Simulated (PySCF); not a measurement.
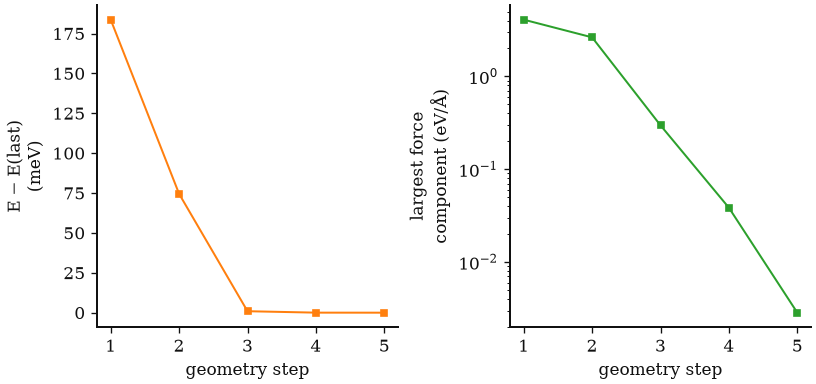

History of a geometry optimisation. The run: O2Os molecule (charge +1), multiplicity 2, by UKS-based PBE0, Os def2-TZVP with ECP60, O def2-TZVP; non-relativistic Hamiltonian with scalar-relativistic core potentials; density fitting (PySCF). The start has point group C2v, which is kept. A held symmetry can leave a saddle point.

The optimisation met its thresholds at geometry 5, counting the start as the first. The energy fell by about 180 meV from the first step to the last. The largest force component goes from about 4.1 eV/Å at the start to 2.8 × 10⁻³ eV/Å at the end.

Time and hardware: the PySCF run behind this (3 atoms in its input) took 6.6 s (wall time) on 4 threads (processor not recorded).
